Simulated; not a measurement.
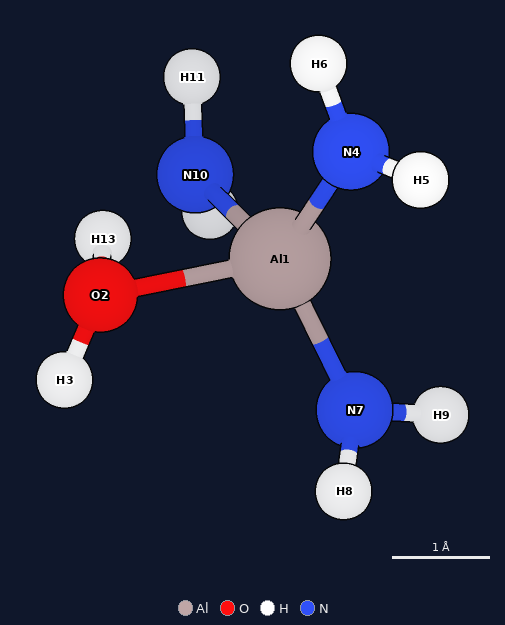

*The input geometry (ball-and-stick view, seen at a tilt; atoms are numbered from 1 in the order of the input). Sticks mark near contacts.*

Bond lengths as drawn: Al–N 1.78 to 1.91 Å, Al–O 1.92 Å, H–N 1.01 Å and H–O 0.95 to 1.14 Å.

**Molecular dynamics of AlN₃H₈O (part 1 of 4)**

- system: AlN₃H₈O
- method: RKS BHLYP/def2-SVP

It belongs to a series of runs on one base structure; here: dynamics from the highest image of the converged band. Figures and captions count atoms from 1; the log counts them from 0 in places.

### Input
```yaml
crystal:
  periodic: [false, false, false]
  atoms:
    - { symbol: Al, position_ang: [0.034173, 0.479044, -0.061053] }
    - { symbol: O, position_ang: [-0.097807, 0.014755, 1.794447] }
    - { symbol: H, position_ang: [-0.882847, -0.366766, 2.18082] }
    - { symbol: "N", position_ang: [1.568721, 0.012734, -0.833965] }
    - { symbol: H, position_ang: [1.619636, -0.681251, -1.56108] }
    - { symbol: H, position_ang: [2.497923, 0.234169, -0.517822] }
    - { symbol: "N", position_ang: [-1.559789, 0.093685, -0.797997] }
    - { symbol: H, position_ang: [-2.014351, -0.798489, -0.683058] }
    - { symbol: H, position_ang: [-1.860228, 0.485906, -1.676364] }
    - { symbol: "N", position_ang: [0.077062, 2.172633, 0.831492] }
    - { symbol: H, position_ang: [0.912288, 2.74111, 0.851453] }
    - { symbol: H, position_ang: [-0.715398, 2.786793, 0.702486] }
    - { symbol: H, position_ang: [-0.081983, 1.151174, 1.779939] }
basis:
  gaussian: { orbitals: def2-SVP }
hamiltonian:
  xc: { name: BHLYP }
md:
  timestep: 0.5
  n_steps: 200
  ensemble: nve
  temperature: 100.0
  initial_velocities: maxwell_boltzmann
  seed: 11280
```

Launch command:
```bash
dft run input.yaml --threads 4 --pin off --max-ram 5120MiB --backend cpu --events-out ev --progress --plain --runs-dir out
```

### Log
```
Engine: dft, aarch64-unknown-linux-gnu
Functional definition: BHLYP
  parameter a = 0.5
  exchange = (1 - a)*b88_x + a*exact_x
  correlation = lyp_c
1219 factors; integrals over basis functions are off by at most 3.3e-4 eV
mean field evaluation 1: about -13224.0669 eV, gradient 8.2e1 eV
mean field evaluation 2: about -13223.7294 eV, gradient 8.1e1 eV
mean field evaluation 4: about -13236.8513 eV, gradient 1.7e0 eV
mean field evaluation 8: about -13236.9024 eV, gradient 5.5e-2 eV
mean field evaluation 16: about -13236.9024 eV, gradient 1.4e-5 eV
mean field -13236.90236188 eV, -486.4471895044 hartree, gradient 1.4e-5 eV, S^2 0.000000; 0 other end points of the search recorded, 0 dependent functions left out
the calculation of the forces begins
reference -13236.90254902 eV, -486.4471963816 hartree; 25, 25 occupied and 89, 89 virtual orbitals, 1219 factors
md step     0: t =     0.00 fs  T =   100.0 K  F+E_penalty+E_count = -13236.90236188 eV  E_kin = 0.142186 eV  conserved = -13236.76017588 eV  (27 SCF iters)
these checks for a lower state are left out or cut short: starts, cluster_reference, orbital_swaps, neighbouring_geometries, increment
1219 factors; integrals over basis functions are off by at most 3.4e-4 eV
mean field -13236.89643040 eV, -486.4469715266 hartree, gradient 1.9e-5 eV, S^2 0.000000; 0 other end points of the search recorded, 0 dependent functions left out
the calculation of the forces begins
reference -13236.89661767 eV, -486.4469784085 hartree; 25, 25 occupied and 89, 89 virtual orbitals, 1219 factors
md step     1: t =     0.50 fs  T =    95.9 K  F+E_penalty+E_count = -13236.89643040 eV  E_kin = 0.136419 eV  conserved = -13236.76001106 eV  (31 SCF iters)
[... from here on the SCF iterations and repeated set-up lines of each step are left out, up to the last step ...]
md step     2: t =     1.00 fs  T =    85.7 K  F+E_penalty+E_count = -13236.88141586 eV  E_kin = 0.121814 eV  conserved = -13236.75960156 eV  (25 SCF iters)
md step     3: t =     1.50 fs  T =    73.5 K  F+E_penalty+E_count = -13236.86365634 eV  E_kin = 0.104509 eV  conserved = -13236.75914725 eV  (25 SCF iters)
md step     4: t =     2.00 fs  T =    64.2 K  F+E_penalty+E_count = -13236.85018393 eV  E_kin = 0.091314 eV  conserved = -13236.75886969 eV  (25 SCF iters)
md step     5: t =     2.50 fs  T =    60.8 K  F+E_penalty+E_count = -13236.84531402 eV  E_kin = 0.086421 eV  conserved = -13236.75889315 eV  (24 SCF iters)
md step     6: t =     3.00 fs  T =    63.0 K  F+E_penalty+E_count = -13236.84872285 eV  E_kin = 0.089542 eV  conserved = -13236.75918103 eV  (25 SCF iters)
md step     7: t =     3.50 fs  T =    67.8 K  F+E_penalty+E_count = -13236.85598169 eV  E_kin = 0.096413 eV  conserved = -13236.75956898 eV  (25 SCF iters)
md step     8: t =     4.00 fs  T =    71.2 K  F+E_penalty+E_count = -13236.86107873 eV  E_kin = 0.101219 eV  conserved = -13236.75986021 eV  (25 SCF iters)
md step     9: t =     4.50 fs  T =    70.0 K  F+E_penalty+E_count = -13236.85948075 eV  E_kin = 0.099562 eV  conserved = -13236.75991865 eV  (25 SCF iters)
md step    10: t =     5.00 fs  T =    63.7 K  F+E_penalty+E_count = -13236.85028251 eV  E_kin = 0.090565 eV  conserved = -13236.75971781 eV  (25 SCF iters)
md step    11: t =     5.50 fs  T =    54.4 K  F+E_penalty+E_count = -13236.83663267 eV  E_kin = 0.077287 eV  conserved = -13236.75934603 eV  (25 SCF iters)
md step    12: t =     6.00 fs  T =    46.0 K  F+E_penalty+E_count = -13236.82433868 eV  E_kin = 0.065364 eV  conserved = -13236.75897418 eV  (25 SCF iters)
md step    13: t =     6.50 fs  T =    42.5 K  F+E_penalty+E_count = -13236.81918473 eV  E_kin = 0.060398 eV  conserved = -13236.75878645 eV  (25 SCF iters)
md step    14: t =     7.00 fs  T =    45.8 K  F+E_penalty+E_count = -13236.82407666 eV  E_kin = 0.065187 eV  conserved = -13236.75888965 eV  (25 SCF iters)
md step    15: t =     7.50 fs  T =    55.0 K  F+E_penalty+E_count = -13236.83741486 eV  E_kin = 0.078167 eV  conserved = -13236.75924788 eV  (25 SCF iters)
md step    16: t =     8.00 fs  T =    66.1 K  F+E_penalty+E_count = -13236.85367052 eV  E_kin = 0.093978 eV  conserved = -13236.75969204 eV  (25 SCF iters)
md step    17: t =     8.50 fs  T =    74.5 K  F+E_penalty+E_count = -13236.86600106 eV  E_kin = 0.105995 eV  conserved = -13236.76000640 eV  (31 SCF iters)
md step    18: t =     9.00 fs  T =    77.0 K  F+E_penalty+E_count = -13236.86957176 eV  E_kin = 0.109529 eV  conserved = -13236.76004308 eV  (31 SCF iters)
md step    19: t =     9.50 fs  T =    73.2 K  F+E_penalty+E_count = -13236.86383671 eV  E_kin = 0.104040 eV  conserved = -13236.75979687 eV  (31 SCF iters)
md step    20: t =    10.00 fs  T =    65.6 K  F+E_penalty+E_count = -13236.85262474 eV  E_kin = 0.093223 eV  conserved = -13236.75940206 eV  (28 SCF iters)
md step    21: t =    10.50 fs  T =    58.4 K  F+E_penalty+E_count = -13236.84207325 eV  E_kin = 0.083017 eV  conserved = -13236.75905632 eV  (25 SCF iters)
md step    22: t =    11.00 fs  T =    55.3 K  F+E_penalty+E_count = -13236.83757618 eV  E_kin = 0.078660 eV  conserved = -13236.75891660 eV  (24 SCF iters)
md step    23: t =    11.50 fs  T =    57.9 K  F+E_penalty+E_count = -13236.84134101 eV  E_kin = 0.082314 eV  conserved = -13236.75902747 eV  (25 SCF iters)
md step    24: t =    12.00 fs  T =    65.0 K  F+E_penalty+E_count = -13236.85167068 eV  E_kin = 0.092355 eV  conserved = -13236.75931546 eV  (25 SCF iters)
md step    25: t =    12.50 fs  T =    73.5 K  F+E_penalty+E_count = -13236.86408321 eV  E_kin = 0.104445 eV  conserved = -13236.75963852 eV  (24 SCF iters)
md step    26: t =    13.00 fs  T =    79.9 K  F+E_penalty+E_count = -13236.87352493 eV  E_kin = 0.113671 eV  conserved = -13236.75985370 eV  (25 SCF iters)
md step    27: t =    13.50 fs  T =    82.1 K  F+E_penalty+E_count = -13236.87662818 eV  E_kin = 0.116758 eV  conserved = -13236.75987002 eV  (24 SCF iters)
md step    28: t =    14.00 fs  T =    79.8 K  F+E_penalty+E_count = -13236.87314818 eV  E_kin = 0.113469 eV  conserved = -13236.75967939 eV  (25 SCF iters)
md step    29: t =    14.50 fs  T =    75.1 K  F+E_penalty+E_count = -13236.86607582 eV  E_kin = 0.106712 eV  conserved = -13236.75936343 eV  (25 SCF iters)
md step    30: t =    15.00 fs  T =    71.2 K  F+E_penalty+E_count = -13236.86033592 eV  E_kin = 0.101268 eV  conserved = -13236.75906827 eV  (24 SCF iters)
md step    31: t =    15.50 fs  T =    71.4 K  F+E_penalty+E_count = -13236.86050187 eV  E_kin = 0.101561 eV  conserved = -13236.75894133 eV  (25 SCF iters)
md step    32: t =    16.00 fs  T =    77.0 K  F+E_penalty+E_count = -13236.86853215 eV  E_kin = 0.109483 eV  conserved = -13236.75904962 eV  (25 SCF iters)
md step    33: t =    16.50 fs  T =    86.8 K  F+E_penalty+E_count = -13236.88276171 eV  E_kin = 0.123428 eV  conserved = -13236.75933376 eV  (25 SCF iters)
md step    34: t =    17.00 fs  T =    97.9 K  F+E_penalty+E_count = -13236.89882221 eV  E_kin = 0.139183 eV  conserved = -13236.75963884 eV  (25 SCF iters)
md step    35: t =    17.50 fs  T =   107.0 K  F+E_penalty+E_count = -13236.91200699 eV  E_kin = 0.152199 eV  conserved = -13236.75980826 eV  (25 SCF iters)
md step    36: t =    18.00 fs  T =   112.5 K  F+E_penalty+E_count = -13236.91967100 eV  E_kin = 0.159898 eV  conserved = -13236.75977313 eV  (25 SCF iters)
md step    37: t =    18.50 fs  T =   114.4 K  F+E_penalty+E_count = -13236.92230899 eV  E_kin = 0.162729 eV  conserved = -13236.75957980 eV  (25 SCF iters)
md step    38: t =    19.00 fs  T =   115.0 K  F+E_penalty+E_count = -13236.92287891 eV  E_kin = 0.163531 eV  conserved = -13236.75934815 eV  (25 SCF iters)
md step    39: t =    19.50 fs  T =   116.6 K  F+E_penalty+E_count = -13236.92497130 eV  E_kin = 0.165769 eV  conserved = -13236.75920201 eV  (24 SCF iters)
md step    40: t =    20.00 fs  T =   120.7 K  F+E_penalty+E_count = -13236.93088639 eV  E_kin = 0.171674 eV  conserved = -13236.75921226 eV  (25 SCF iters)
md step    41: t =    20.50 fs  T =   127.4 K  F+E_penalty+E_count = -13236.94051702 eV  E_kin = 0.181146 eV  conserved = -13236.75937109 eV  (24 SCF iters)
md step    42: t =    21.00 fs  T =   134.9 K  F+E_penalty+E_count = -13236.95145397 eV  E_kin = 0.191853 eV  conserved = -13236.75960096 eV  (25 SCF iters)
md step    43: t =    21.50 fs  T =   140.9 K  F+E_penalty+E_count = -13236.96017805 eV  E_kin = 0.200385 eV  conserved = -13236.75979296 eV  (27 SCF iters)
md step    44: t =    22.00 fs  T =   143.4 K  F+E_penalty+E_count = -13236.96374254 eV  E_kin = 0.203885 eV  conserved = -13236.75985798 eV  (24 SCF iters)
md step    45: t =    22.50 fs  T =   141.6 K  F+E_penalty+E_count = -13236.96116111 eV  E_kin = 0.201396 eV  conserved = -13236.75976470 eV  (24 SCF iters)
md step    46: t =    23.00 fs  T =   136.7 K  F+E_penalty+E_count = -13236.95390308 eV  E_kin = 0.194352 eV  conserved = -13236.75955067 eV  (25 SCF iters)
md step    47: t =    23.50 fs  T =   130.8 K  F+E_penalty+E_count = -13236.94530971 eV  E_kin = 0.186003 eV  conserved = -13236.75930705 eV  (25 SCF iters)
md step    48: t =    24.00 fs  T =   126.6 K  F+E_penalty+E_count = -13236.93917167 eV  E_kin = 0.180030 eV  conserved = -13236.75914184 eV  (25 SCF iters)
md step    49: t =    24.50 fs  T =   125.8 K  F+E_penalty+E_count = -13236.93805242 eV  E_kin = 0.178922 eV  conserved = -13236.75913038 eV  (25 SCF iters)
md step    50: t =    25.00 fs  T =   128.6 K  F+E_penalty+E_count = -13236.94213266 eV  E_kin = 0.182859 eV  conserved = -13236.75927352 eV  (25 SCF iters)
md step    51: t =    25.50 fs  T =   133.4 K  F+E_penalty+E_count = -13236.94920378 eV  E_kin = 0.189710 eV  conserved = -13236.75949407 eV  (25 SCF iters)
md step    52: t =    26.00 fs  T =   138.0 K  F+E_penalty+E_count = -13236.95584867 eV  E_kin = 0.196167 eV  conserved = -13236.75968142 eV  (25 SCF iters)
md step    53: t =    26.50 fs  T =   140.2 K  F+E_penalty+E_count = -13236.95914120 eV  E_kin = 0.199389 eV  conserved = -13236.75975223 eV  (25 SCF iters)
md step    54: t =    27.00 fs  T =   139.4 K  F+E_penalty+E_count = -13236.95795564 eV  E_kin = 0.198273 eV  conserved = -13236.75968242 eV  (25 SCF iters)
md step    55: t =    27.50 fs  T =   136.3 K  F+E_penalty+E_count = -13236.95336761 eV  E_kin = 0.193864 eV  conserved = -13236.75950404 eV  (25 SCF iters)
md step    56: t =    28.00 fs  T =   132.8 K  F+E_penalty+E_count = -13236.94816199 eV  E_kin = 0.188874 eV  conserved = -13236.75928780 eV  (25 SCF iters)
md step    57: t =    28.50 fs  T =   131.2 K  F+E_penalty+E_count = -13236.94570754 eV  E_kin = 0.186583 eV  conserved = -13236.75912484 eV  (25 SCF iters)
md step    58: t =    29.00 fs  T =   133.2 K  F+E_penalty+E_count = -13236.94851516 eV  E_kin = 0.189417 eV  conserved = -13236.75909833 eV  (24 SCF iters)
md step    59: t =    29.50 fs  T =   139.1 K  F+E_penalty+E_count = -13236.95696036 eV  E_kin = 0.197719 eV  conserved = -13236.75924109 eV  (25 SCF iters)
md step    60: t =    30.00 fs  T =   147.2 K  F+E_penalty+E_count = -13236.96880545 eV  E_kin = 0.209298 eV  conserved = -13236.75950744 eV  (25 SCF iters)
md step    61: t =    30.50 fs  T =   154.8 K  F+E_penalty+E_count = -13236.97992717 eV  E_kin = 0.220142 eV  conserved = -13236.75978551 eV  (25 SCF iters)
md step    62: t =    31.00 fs  T =   159.0 K  F+E_penalty+E_count = -13236.98604872 eV  E_kin = 0.226100 eV  conserved = -13236.75994843 eV  (31 SCF iters)
md step    63: t =    31.50 fs  T =   158.1 K  F+E_penalty+E_count = -13236.98469616 eV  E_kin = 0.224781 eV  conserved = -13236.75991548 eV  (31 SCF iters)
md step    64: t =    32.00 fs  T =   152.4 K  F+E_penalty+E_count = -13236.97643020 eV  E_kin = 0.216735 eV  conserved = -13236.75969492 eV  (25 SCF iters)
md step    65: t =    32.50 fs  T =   144.4 K  F+E_penalty+E_count = -13236.96470066 eV  E_kin = 0.205315 eV  conserved = -13236.75938566 eV  (27 SCF iters)
md step    66: t =    33.00 fs  T =   137.3 K  F+E_penalty+E_count = -13236.95431115 eV  E_kin = 0.195180 eV  conserved = -13236.75913135 eV  (24 SCF iters)
md step    67: t =    33.50 fs  T =   133.7 K  F+E_penalty+E_count = -13236.94920752 eV  E_kin = 0.190161 eV  conserved = -13236.75904701 eV  (25 SCF iters)
md step    68: t =    34.00 fs  T =   134.7 K  F+E_penalty+E_count = -13236.95070426 eV  E_kin = 0.191542 eV  conserved = -13236.75916233 eV  (24 SCF iters)
md step    69: t =    34.50 fs  T =   139.0 K  F+E_penalty+E_count = -13236.95701121 eV  E_kin = 0.197596 eV  conserved = -13236.75941539 eV  (25 SCF iters)
md step    70: t =    35.00 fs  T =   143.8 K  F+E_penalty+E_count = -13236.96417891 eV  E_kin = 0.204489 eV  conserved = -13236.75968961 eV  (25 SCF iters)
md step    71: t =    35.50 fs  T =   146.3 K  F+E_penalty+E_count = -13236.96792183 eV  E_kin = 0.208060 eV  conserved = -13236.75986202 eV  (25 SCF iters)
md step    72: t =    36.00 fs  T =   144.7 K  F+E_penalty+E_count = -13236.96555552 eV  E_kin = 0.205708 eV  conserved = -13236.75984760 eV  (31 SCF iters)
md step    73: t =    36.50 fs  T =   139.0 K  F+E_penalty+E_count = -13236.95732551 eV  E_kin = 0.197689 eV  conserved = -13236.75963658 eV  (24 SCF iters)
md step    74: t =    37.00 fs  T =   131.7 K  F+E_penalty+E_count = -13236.94653532 eV  E_kin = 0.187223 eV  conserved = -13236.75931222 eV  (25 SCF iters)
md step    75: t =    37.50 fs  T =   126.0 K  F+E_penalty+E_count = -13236.93822963 eV  E_kin = 0.179205 eV  conserved = -13236.75902434 eV  (25 SCF iters)
md step    76: t =    38.00 fs  T =   125.2 K  F+E_penalty+E_count = -13236.93687187 eV  E_kin = 0.177954 eV  conserved = -13236.75891756 eV  (25 SCF iters)
md step    77: t =    38.50 fs  T =   130.2 K  F+E_penalty+E_count = -13236.94411666 eV  E_kin = 0.185063 eV  conserved = -13236.75905390 eV  (25 SCF iters)
md step    78: t =    39.00 fs  T =   139.6 K  F+E_penalty+E_count = -13236.95785656 eV  E_kin = 0.198479 eV  conserved = -13236.75937805 eV  (24 SCF iters)
md step    79: t =    39.50 fs  T =   150.0 K  F+E_penalty+E_count = -13236.97306987 eV  E_kin = 0.213323 eV  conserved = -13236.75974675 eV  (25 SCF iters)
md step    80: t =    40.00 fs  T =   157.6 K  F+E_penalty+E_count = -13236.98404163 eV  E_kin = 0.224045 eV  conserved = -13236.75999663 eV  (30 SCF iters)
md step    81: t =    40.50 fs  T =   159.6 K  F+E_penalty+E_count = -13236.98690181 eV  E_kin = 0.226885 eV  conserved = -13236.76001685 eV  (31 SCF iters)
md step    82: t =    41.00 fs  T =   155.8 K  F+E_penalty+E_count = -13236.98134461 eV  E_kin = 0.221546 eV  conserved = -13236.75979858 eV  (31 SCF iters)
md step    83: t =    41.50 fs  T =   148.6 K  F+E_penalty+E_count = -13236.97075186 eV  E_kin = 0.211307 eV  conserved = -13236.75944459 eV  (31 SCF iters)
md step    84: t =    42.00 fs  T =   141.7 K  F+E_penalty+E_count = -13236.96058583 eV  E_kin = 0.201458 eV  conserved = -13236.75912793 eV  (24 SCF iters)
md step    85: t =    42.50 fs  T =   138.3 K  F+E_penalty+E_count = -13236.95571374 eV  E_kin = 0.196705 eV  conserved = -13236.75900871 eV  (25 SCF iters)
md step    86: t =    43.00 fs  T =   139.8 K  F+E_penalty+E_count = -13236.95794971 eV  E_kin = 0.198800 eV  conserved = -13236.75914973 eV  (27 SCF iters)
md step    87: t =    43.50 fs  T =   144.6 K  F+E_penalty+E_count = -13236.96509810 eV  E_kin = 0.205617 eV  conserved = -13236.75948107 eV  (24 SCF iters)
md step    88: t =    44.00 fs  T =   149.2 K  F+E_penalty+E_count = -13236.97203794 eV  E_kin = 0.212204 eV  conserved = -13236.75983434 eV  (30 SCF iters)
md step    89: t =    44.50 fs  T =   150.0 K  F+E_penalty+E_count = -13236.97332227 eV  E_kin = 0.213294 eV  conserved = -13236.76002807 eV  (31 SCF iters)
md step    90: t =    45.00 fs  T =   144.9 K  F+E_penalty+E_count = -13236.96598119 eV  E_kin = 0.206022 eV  conserved = -13236.75995874 eV  (31 SCF iters)
md step    91: t =    45.50 fs  T =   134.7 K  F+E_penalty+E_count = -13236.95112430 eV  E_kin = 0.191473 eV  conserved = -13236.75965093 eV  (31 SCF iters)
md step    92: t =    46.00 fs  T =   122.6 K  F+E_penalty+E_count = -13236.93355947 eV  E_kin = 0.174315 eV  conserved = -13236.75924437 eV  (31 SCF iters)
md step    93: t =    46.50 fs  T =   113.0 K  F+E_penalty+E_count = -13236.91963051 eV  E_kin = 0.160705 eV  conserved = -13236.75892519 eV  (25 SCF iters)
md step    94: t =    47.00 fs  T =   109.4 K  F+E_penalty+E_count = -13236.91432549 eV  E_kin = 0.155487 eV  conserved = -13236.75883851 eV  (24 SCF iters)
md step    95: t =    47.50 fs  T =   112.5 K  F+E_penalty+E_count = -13236.91901801 eV  E_kin = 0.159996 eV  conserved = -13236.75902204 eV  (24 SCF iters)
md step    96: t =    48.00 fs  T =   120.6 K  F+E_penalty+E_count = -13236.93087651 eV  E_kin = 0.171485 eV  conserved = -13236.75939109 eV  (25 SCF iters)
md step    97: t =    48.50 fs  T =   129.7 K  F+E_penalty+E_count = -13236.94417892 eV  E_kin = 0.184400 eV  conserved = -13236.75977910 eV  (25 SCF iters)
md step    98: t =    49.00 fs  T =   135.7 K  F+E_penalty+E_count = -13236.95290951 eV  E_kin = 0.192898 eV  conserved = -13236.76001110 eV  (30 SCF iters)
md step    99: t =    49.50 fs  T =   136.1 K  F+E_penalty+E_count = -13236.95348603 eV  E_kin = 0.193506 eV  conserved = -13236.75997983 eV  (31 SCF iters)
md step   100: t =    50.00 fs  T =   131.3 K  F+E_penalty+E_count = -13236.94641456 eV  E_kin = 0.186716 eV  conserved = -13236.75969875 eV  (30 SCF iters)
md step   101: t =    50.50 fs  T =   124.3 K  F+E_penalty+E_count = -13236.93605287 eV  E_kin = 0.176746 eV  conserved = -13236.75930680 eV  (31 SCF iters)
md step   102: t =    51.00 fs  T =   119.2 K  F+E_penalty+E_count = -13236.92843643 eV  E_kin = 0.169426 eV  conserved = -13236.75900996 eV  (24 SCF iters)
md step   103: t =    51.50 fs  T =   119.0 K  F+E_penalty+E_count = -13236.92810572 eV  E_kin = 0.169132 eV  conserved = -13236.75897389 eV  (24 SCF iters)
md step   104: t =    52.00 fs  T =   124.0 K  F+E_penalty+E_count = -13236.93557882 eV  E_kin = 0.176352 eV  conserved = -13236.75922726 eV  (24 SCF iters)
```

The BHLYP/def2-SVP dynamics run behind this (13 atoms in its input) took 5.6 min of wall time on 4 threads of Arm Neoverse V1, with a peak memory of 0.26 GiB. The host was shared with other jobs. The program was a development build.
